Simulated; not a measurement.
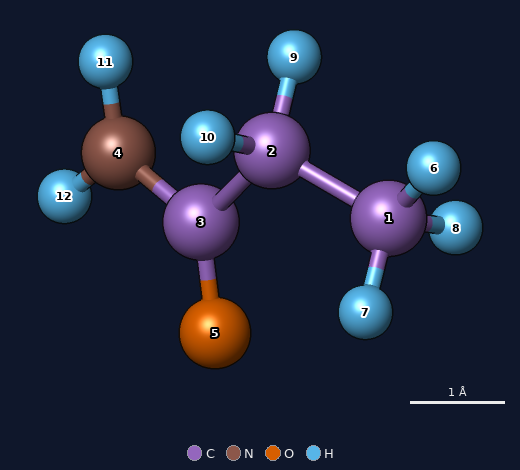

Figure 1. The structure (ball-and-stick view, seen at a tilt; atoms are numbered from 1 in the order of the input).

## C3H7NO: single-point calculation

System: C3H7NO (propionamide), SMILES CCC(N)=O.
Method: SVWN5/def2-mTZVP, RKS.

The geometry comes from this level: PBE0-D4/def2-TZVP.

The input:
```yaml
crystal:
  periodic: [false, false, false]
  atoms:
    - {symbol: C, position_ang: [-0.475890, 1.606780, -0.209050]}
    - {symbol: C, position_ang: [-0.119640, 0.321070, 0.508130]}
    - {symbol: C, position_ang: [0.438390, -0.731980, -0.429520]}
    - {symbol: N, position_ang: [0.413700, -1.999730, 0.056320]}
    - {symbol: O, position_ang: [0.890900, -0.470180, -1.523170]}
    - {symbol: H, position_ang: [-0.802870, 2.367890, 0.501840]}
    - {symbol: H, position_ang: [0.384180, 1.986830, -0.760240]}
    - {symbol: H, position_ang: [-1.278490, 1.443470, -0.930430]}
    - {symbol: H, position_ang: [-0.983820, -0.086450, 1.042870]}
    - {symbol: H, position_ang: [0.648260, 0.508000, 1.268280]}
    - {symbol: H, position_ang: [0.058400, -2.213760, 0.969150]}
    - {symbol: H, position_ang: [0.826870, -2.731940, -0.494180]}
basis:
  gaussian:
    orbitals: def2-mTZVP
hamiltonian:
  xc: {name: SVWN5}
```

Hardware: 1 thread of Arm Neoverse V1, 112 GiB of memory available, shared host.

Command:
```bash
dft run job.yaml --threads 1 --pin off --max-ram 3480MiB --events-out events.jsonl --progress --plain --runs-dir runs
```

What the program printed:
```
Functional definition: SVWN5
  name "SVWN5"
  exchange = slater_x
  correlation = vwn5_c
1150 factors; their error is unknown
mean field evaluation 1: about -6690.7453 eV, gradient 9.3e1 eV
mean field evaluation 2: about -6655.0098 eV, gradient 1.5e2 eV
mean field evaluation 4: about -6707.6334 eV, gradient 2.1e1 eV
mean field evaluation 8: about -6708.4098 eV, gradient 2.5e-1 eV
mean field evaluation 16: about -6708.3581 eV, gradient 8.5e-4 eV
mean field -6708.35806351 eV, -246.5276117458 hartree, gradient 6.8e-5 eV, S^2 0.000000; 0 other end points of the search recorded, 0 dependent functions left out
reference -6708.35810137 eV, -246.5276131368 hartree; 20, 20 occupied and 101, 101 virtual orbitals, 1150 factors
Total energy: -6708.35810137 eV, -246.5276131368 hartree
```

Results in brief:

```csv
quantity,value
outcome,converged
total energy,−246.527613 hartree
basis functions,121
SCF solution under orbital rotations,stable
wall time,2.5 s
peak memory,0.13 GiB
```
